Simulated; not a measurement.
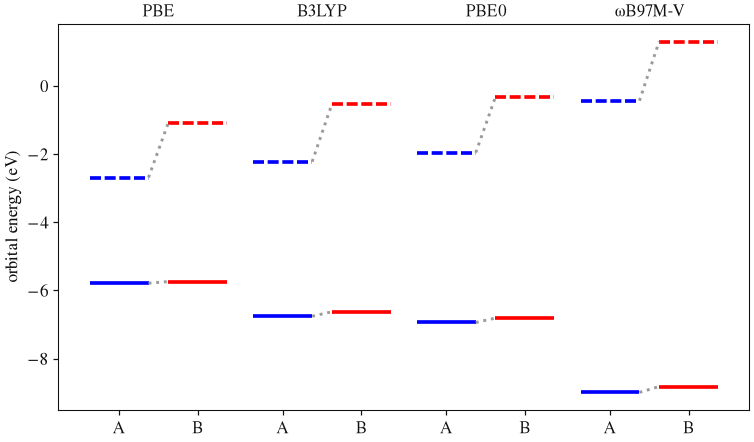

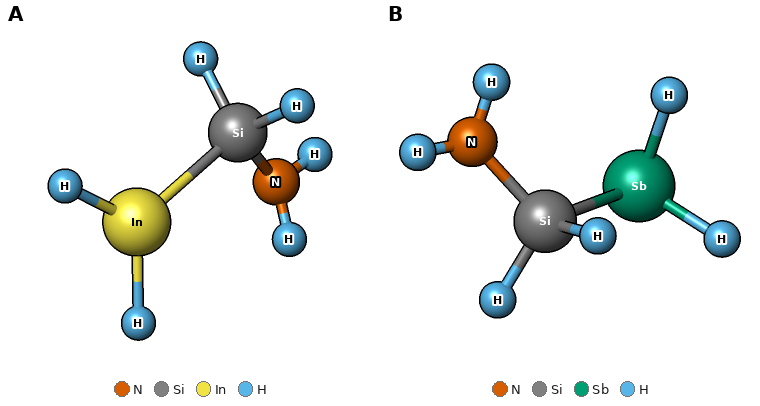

One change: A, InSiNH₆ (SMILES N[SiH2][InH2]), becomes B, SiSbNH₆ (SMILES N[SiH2][SbH2]). InH₂ on Si is replaced by SbH₂. HOMO (solid) and LUMO (dashed) computed in def2-TZVPP at PBE0-D4/def2-TZVP geometries, both minima by their frequencies, gas phase. Empty levels above zero depend strongly on the basis.

What does the change do to HOMO and LUMO?

PBE: the HOMO rises by 0.05 eV, the LUMO rises by 1.59 eV, and the separation goes from 3.10 to 4.65 eV. B3LYP: the HOMO rises by 0.13 eV, the LUMO rises by 1.68 eV, and the separation goes from 4.53 to 6.09 eV. PBE0: the HOMO rises by 0.13 eV, the LUMO rises by 1.63 eV, and the separation goes from 4.98 to 6.49 eV. ωB97M-V: the HOMO rises by 0.17 eV, the LUMO rises by 1.74 eV, and the separation goes from 8.56 to 10.12 eV.

Do the functionals agree on the effect?

They agree on the direction for both levels; the HOMO shift lies between 0.05 and 0.17 eV and the LUMO shift between 1.59 and 1.74 eV, while the separations themselves differ by up to 5.5 eV between functionals.

Note: core potentials past krypton; spin-orbit coupling is left out, and with In and Sb it can shift these values.
